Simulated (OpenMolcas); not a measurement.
**AlH3SO (SMILES [OH][AlH][SH]) at 6 levels**

Wanted: a comparison of 6 runs (HF/3-21G, HF/aug-cc-pVDZ, PBE0/def2-SVP, BP86/cc-pVTZ, MP2/6-31+G*, CCSD(T)/def2-SVPD) of AlH3SO. 

Program for the calculation: OpenMolcas 26.06.

5 further runs of the same task are left out: 5 set aside as unsound or not needed.

## Step 1: The molecule

AlH3SO has 6 atoms, charge 0, and is taken as a singlet. SMILES: `[OH][AlH][SH]`. Geometry: relaxed at PBE0-D4/def2-TZVP. This is one conformer, not always the lowest.

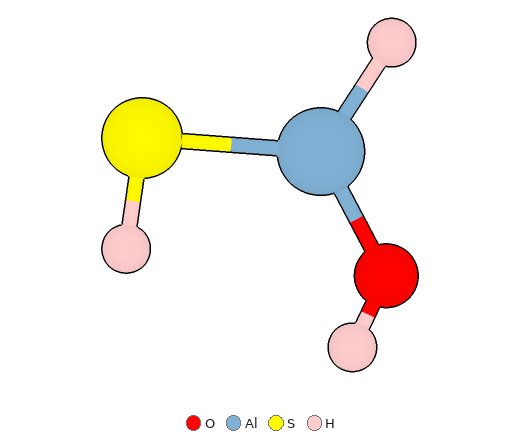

The structure, seen from a chosen angle (oxygen red, aluminium light blue, sulfur yellow, hydrogen pink).

## Step 2: Energy and gradient at HF/3-21G (run 1)

The input, mol.inp:

```
&gateway
baslib
$CurrDir
basisset
O.3-21G....
O1 -1.108900 -0.531100 -0.885000 angstrom
End of Basis
basisset
Al.3-21G....
Al2 0.267100 0.390800 -0.551000 angstrom
End of Basis
basisset
S.3-21G....
S3 1.228200 0.385700 1.412200 angstrom
End of Basis
basisset
H.3-21G....
H4 -1.564400 -1.105800 -0.273700 angstrom
H5 0.868700 1.276400 -1.698100 angstrom
H6 0.351400 -0.480000 1.949300 angstrom
End of Basis
&seward
&scf
thresholds
1e-10 1e-07 1e-07 1e-05
prorbitals
1 2
&alaska
```

The basis set 3-21G is read from a file made from the Basis Set Exchange's data (not shown).

The run is started by

```sh
$ export MOLCAS_MEM=1860
$ pymolcas mol.inp > mol.log
```

What it wrote:

```text
--- Start Module: gateway ---
[...]
--- Stop Module: gateway /rc=_RC_ALL_IS_WELL_ ---
[...]
      Basis functions           41
[...]
--- Start Module: scf ---
[...]
       Convergence after  13 Iterations
[...]
::    Total SCF energy                               -712.4260081911
[...]
      Total spin, S                                     0.0000000000
[...]
      Total electronic charge=   40.000000
      Total            charge=   -0.000000
[...]
      Dipole Moment (debye):
      Origin of the operator (angstrom)=    0.3641    0.1804    0.2066
                   X= -1.7914E+00               Y= -1.4916E+00               Z=  3.6950E-01           Total=  2.3602E+00
      Quadrupole Moment (debye*angstrom):
[...]
--- Stop Module: scf /rc=_RC_ALL_IS_WELL_ ---
--- Start Module: alaska ---
[...]
 *              Molecular gradients               *
 **************************************************
  Irreducible representation: a
 ------------------------------------------------------------------------------------------
                              X                       Y                       Z
 ------------------------------------------------------------------------------------------
  O1               -6.12420858607798E-03   -8.88938371131687E-04   -1.01980907345860E-02
  AL2               3.38914009387326E-03   -9.22415186079872E-03    3.17601987315062E-02
  S3               -6.93688943005277E-03    6.16707983175147E-04   -1.58023302702581E-02
  H4                1.07907548202331E-02    6.87804792983027E-03    3.57291859619258E-03
  H5               -1.01734694144362E-03   -1.39234415493972E-03    1.58169053979895E-03
  H6               -1.01449956547484E-04    4.01067847386116E-03   -1.09143868626338E-02
 ------------------------------------------------------------------------------------------
--- Stop Module: alaska /rc=_RC_ALL_IS_WELL_ ---
[...]
```

Wall time 2.2 s (1 thread of Arm Neoverse V1, shared host); peak memory 0.37 GiB.

## Step 3: A calculation of the kind “frequencies at the given shape” at HF/aug-cc-pVDZ (run 2)

The input, run.input:

```
&GATEWAY
  BasisSet
  O.aug-cc-pVDZ....
  O1 -1.108900 -0.531100 -0.885000 angstrom
  End of Basis
  BasisSet
  Al.aug-cc-pVDZ....
  Al2 0.267100 0.390800 -0.551000 angstrom
  End of Basis
  BasisSet
  S.aug-cc-pVDZ....
  S3 1.228200 0.385700 1.412200 angstrom
  End of Basis
  BasisSet
  H.aug-cc-pVDZ....
  H4 -1.564400 -1.105800 -0.273700 angstrom
  H5 0.868700 1.276400 -1.698100 angstrom
  H6 0.351400 -0.480000 1.949300 angstrom
  End of Basis

&SEWARD

&SCF
  PrOrbitals=1

&MCKINLEY
```

The run is started by

```sh
$ export MOLCAS_MEM=1860
$ pymolcas run.input > run.log
```

What it wrote:

```text
--- Start Module: gateway ---
[...]
--- Stop Module: gateway /rc=_RC_ALL_IS_WELL_ ---
[...]
      Basis functions          104
[...]
       Convergence after  11 Iterations
[...]
::    Total SCF energy                               -716.1753527605
[...]
      Total spin, S                                     0.0000000000
[...]
      Total electronic charge=   40.000000
      Total            charge=   -0.000000
[...]
      Dipole Moment (debye):
      Origin of the operator (angstrom)=    0.3641    0.1804    0.2066
                   X= -9.4032E-01               Y= -9.9138E-01               Z=  7.5569E-01           Total=  1.5614E+00
      Quadrupole Moment (debye*angstrom):
[...]
--- Start Module: mckinley ---
[...]
--- Stop Module: mckinley /rc=_RC_INVOKED_OTHER_MODULE_ ---
[...]
--- Start Module: mclr ---
[...]
     Frequency:       i60.72    i47.28    i43.97      0.01      0.02      0.03
[...]
     Frequency:       208.22    269.14    507.37    527.11    636.12    648.69
[...]
        Frequency:          920.23 cm-1
      ---------------------------------
[...]
        Frequency:         2039.04 cm-1
      ---------------------------------
[...]
        Frequency:         2817.59 cm-1
      ---------------------------------
[...]
        Frequency:         4025.45 cm-1
      ---------------------------------
[...]
--- Stop Module: mclr /rc=_RC_ALL_IS_WELL_ ---
[...]
```

Wall time 31 s (1 thread of Arm Neoverse V1, shared host); peak memory 0.59 GiB.

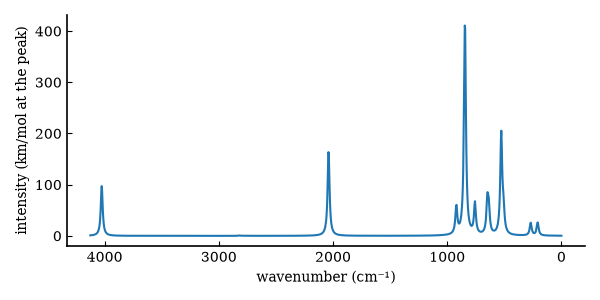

Harmonic infrared spectrum, unscaled, lines broadened by 10 cm⁻¹.

Runs 3 to 5 aren't shown in full; the table further down has their settings and results.

## Step 4: The energy at CCSD(T)/def2-SVPD (Cholesky decomposition) (run 6)

The input, calc.inp:

```
&GATEWAY
 BasLib=$CurrDir
 Coord
 6
 angstrom
 O       -1.108900      -0.531100      -0.885000
 Al       0.267100       0.390800      -0.551000
 S        1.228200       0.385700       1.412200
 H       -1.564400      -1.105800      -0.273700
 H        0.868700       1.276400      -1.698100
 H        0.351400      -0.480000       1.949300
 Basis=def2-SVPD
 Group=NoSym

&SEWARD
 High

&SCF
 Thresholds=1e-10 1e-07 1e-07 1e-05
 PrOrbitals=1 2

&CHCC
 Frozen=11
 Threshold=1e-08
 MaxIterations=80

&CHT3
 Frozen=11
```

The basis set def2-SVPD is read from a file made from the Basis Set Exchange's data (not shown).

The run is started by

```sh
$ export MOLCAS_MEM=1860
$ pymolcas calc.inp > calc.log
```

What it wrote:

```text
--- Start Module: gateway ---
[...]
--- Stop Module: gateway /rc=_RC_ALL_IS_WELL_ ---
[...]
      Basis functions           98
[...]
       Convergence after  13 Iterations
[...]
::    Total SCF energy                               -715.9119511193
[...]
      Total spin, S                                     0.0000000000
[...]
      Total electronic charge=   40.000000
      Total            charge=   -0.000000
[...]
      Dipole Moment (debye):
      Origin of the operator (angstrom)=    0.3641    0.1804    0.2066
                   X= -9.5037E-01               Y= -1.0090E+00               Z=  7.8273E-01           Total=  1.5918E+00
      Quadrupole Moment (debye*angstrom):
[...]
--- Start Module: chcc ---
[...]
--- Stop Module: chcc /rc=_RC_ALL_IS_WELL_ ---
[...]
--- Start Module: cht3 ---
[...]
--- Stop Module: cht3 /rc=_RC_ALL_IS_WELL_ ---
[...]
```

It took 2.8 min on 1 thread of Arm Neoverse V1, shared host; peak memory 0.24 GiB.

## Step 5: Overview of the runs

| run | level | SCF convergence threshold | temperature | energy (Eh) | dipole moment (D) of the reference | HOMO energy (eV) | LUMO energy (eV) | wall time |
| --- | --- | --- | --- | --- | --- | --- | --- | --- |
| 1 | HF/3-21G | 1e-10 | – | -712.426008 | 2.36 | -10.73 | 2.11 | 2.2 s |
| 2 | HF/aug-cc-pVDZ | – | 298.15 | -716.175353 | 1.56 | -10.58 | 0.71 | 31 s |
| 3 | PBE0/def2-SVP | 1e-10 | – | -717.141208 | 1.99 | -7.64 | -0.36 | 16 s |
| 4 | BP86/cc-pVTZ | 1e-10 | – | -717.864265 | 1.66 | -6.66 | -1.37 | 79 s |
| 5 | MP2/6-31+G* (spherical functions) | 1e-10 | – | -716.471969 | 1.83 | -10.60 | 1.11 | 3.9 s |
| 6 | CCSD(T)/def2-SVPD (Cholesky decomposition) | 1e-10 | – | -716.362879 | 1.59 | -10.61 | 1.32 | 2.8 min |

## Step 6: What came out

```
                                           quantity          value
                                run 6: total energy  -716.36288 Eh
          run 6: dipole moment (mean-field density)         1.59 D
         run 6: HOMO energy (Hartree–Fock orbitals)      -10.61 eV
         run 6: LUMO energy (Hartree–Fock orbitals)        1.32 eV
       run 6: HOMO–LUMO gap (Hartree–Fock orbitals)       11.92 eV
run 6: correlation energy (11 core orbitals frozen)     -450.9 mEh
                              run 6: (T) correction     -12.56 mEh
```

Over runs 1, 2, 3, 4 the dipole moment (its size) runs from 1.56 D (HF/aug-cc-pVDZ) to 2.36 D (HF/3-21G). Over runs 1, 2, 3, 4 the HOMO–LUMO gap runs from 5.29 eV (BP86/cc-pVTZ) to 12.84 eV (HF/3-21G). The two ends differ in method and basis. Totals of different functionals can't be ranked against each other. All runs together took 5.1 min, the longest 2.8 min.
